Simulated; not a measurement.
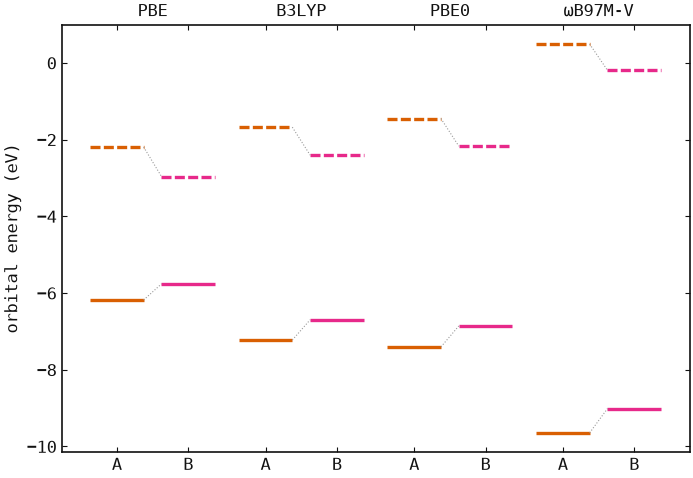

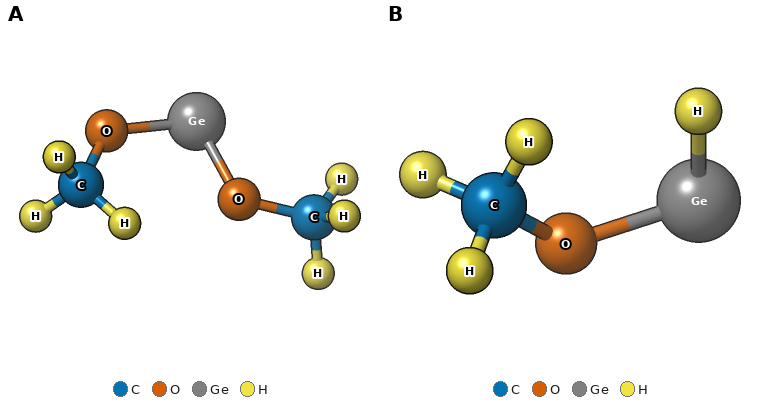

One change: A, C₂H₆GeO₂ (SMILES C[O][Ge][O]C), becomes B, CH₄GeO (SMILES C[O][GeH]). CH₃O (bound through O) on Ge is replaced by H. HOMO (solid) and LUMO (dashed) computed in def2-TZVPP at PBE0-D4/def2-TZVP geometries, both minima by their frequencies, gas phase. Empty levels above zero depend strongly on the basis.

What does the change do to HOMO and LUMO?

PBE: the HOMO rises by 0.42 eV, the LUMO falls by 0.77 eV, and the separation goes from 3.99 to 2.80 eV. B3LYP: the HOMO rises by 0.53 eV, the LUMO falls by 0.73 eV, and the separation goes from 5.55 to 4.29 eV. PBE0: the HOMO rises by 0.55 eV, the LUMO falls by 0.72 eV, and the separation goes from 5.95 to 4.69 eV. ωB97M-V: the HOMO rises by 0.63 eV, the LUMO falls by 0.68 eV, and the separation goes from 10.14 to 8.82 eV.

Do the functionals agree on the effect?

They agree on the direction for both levels; the HOMO shift lies between 0.42 and 0.63 eV and the LUMO shift between −0.77 and −0.68 eV, while the separations themselves differ by up to 6.2 eV between functionals.

Caveats: one conformer of each flexible molecule.
